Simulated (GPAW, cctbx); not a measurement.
# Convergence of structure factors with the cutoff: KMgF₃

KMgF₃ in the cubic space group Pm3̄m, with a = 4.022 Å. Three structure factors of the conventional cell, by PBE in GPAW, with cutoffs from 300 eV to 750 eV on a 5 × 5 × 5 mesh. The cell and the atoms were relaxed with PBE first.

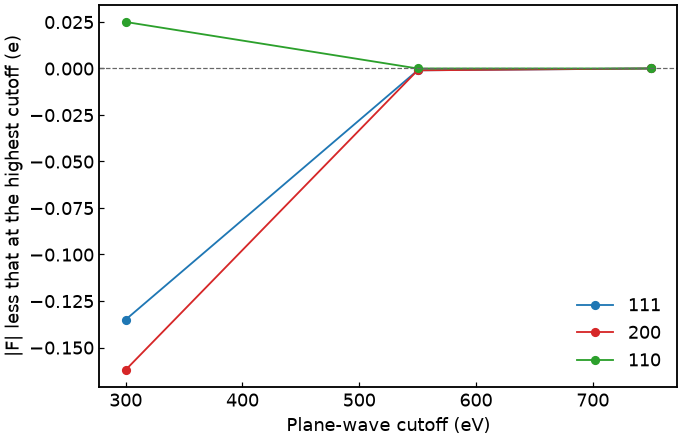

At 300 eV the worst of the three is off by 0.162 e from the last run. From 550 eV on, all three stay within 0.005 e of it. Bonding changes these structure factors by 0.70, 0.54 and 0.31 e.

Values given without a source come from calculations.

Wall times of the underlying runs (KMgF3), on shared hosts:

| program | run | level | atoms | k-mesh | cutoff | hardware | runs | wall time |
| --- | --- | --- | --- | --- | --- | --- | --- | --- |
| GPAW | SCF and density | PBE | 5 | 5×5×5 | 550 eV | 4 MPI ranks of Arm Neoverse N1 | 1 | 13 s |
| cctbx | structure factors | – | – | – | – | 1 thread of Arm Neoverse N1 | 3 | 0.44 to 0.5 s each |
| GPAW | SCF and density | PBE | 5 | 5×5×5 | 300 eV | 4 MPI ranks of Arm Neoverse N1 | 1 | 9.2 s |
| GPAW | SCF and density | PBE | 5 | 5×5×5 | 750 eV | 4 MPI ranks of Arm Neoverse N1 | 1 | 17 s |

Each time is that of one step. Some steps read the files of earlier runs, which need not all be listed here.
